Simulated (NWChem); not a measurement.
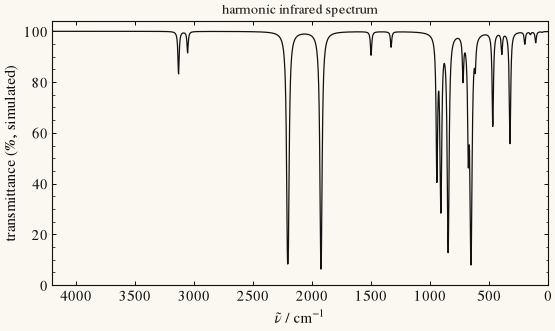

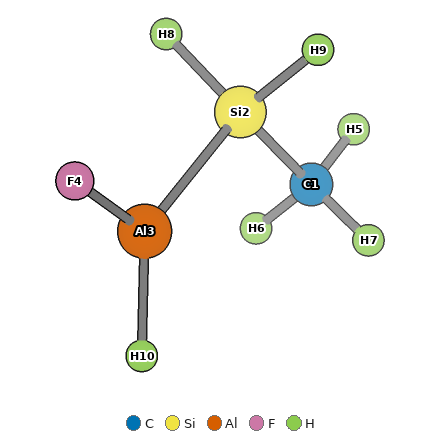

Infrared spectrum of CH₆AlFSi, SMILES C[SiH2][AlH][F], singlet. Unscaled harmonic wavenumbers and double-harmonic intensities, B3LYP/6-31G(d) (dispersion D3(BJ)) in NWChem, at a geometry relaxed at this level, isolated molecule. Modes within 2 cm⁻¹ of each other count as one line, with their intensities summed. Lorentzian lines of 12 cm⁻¹ full width. Close modes add up in the curve.

**Which is the highest mode?**

3129.1 cm⁻¹ (16.0 km/mol).

**List the modes.**

```tsv
cm⁻¹	km/mol
49.5	0.2
103.6	3.9
148.8	0.9
195.8	4.4
321.5	51.0
390.7	7.6
467.3	40.7
615.6	9.1
652.0	218.8
674.4	51.5
719.3	16.7
845.5	178.5
905.8	86.2
911.1	33.2
940.9	75.1
1328.6	5.6
1496.6	1.8
1498.8	7.0
1922.5	244.5
2200.1	113.8
2205.6	144.8
3052.3	7.6
3129.1 (×2)	16.0
```

Caveats: double-zeta basis; one conformer of a flexible molecule.

Timing: the NWChem run behind this (10 atoms in its input) took 3.4 min (wall time) on one thread of AMD EPYC 9R45 (Zen 5). The command was `nwchem ch6alfsi.nw > ch6alfsi.out`. The host was shared with other jobs.
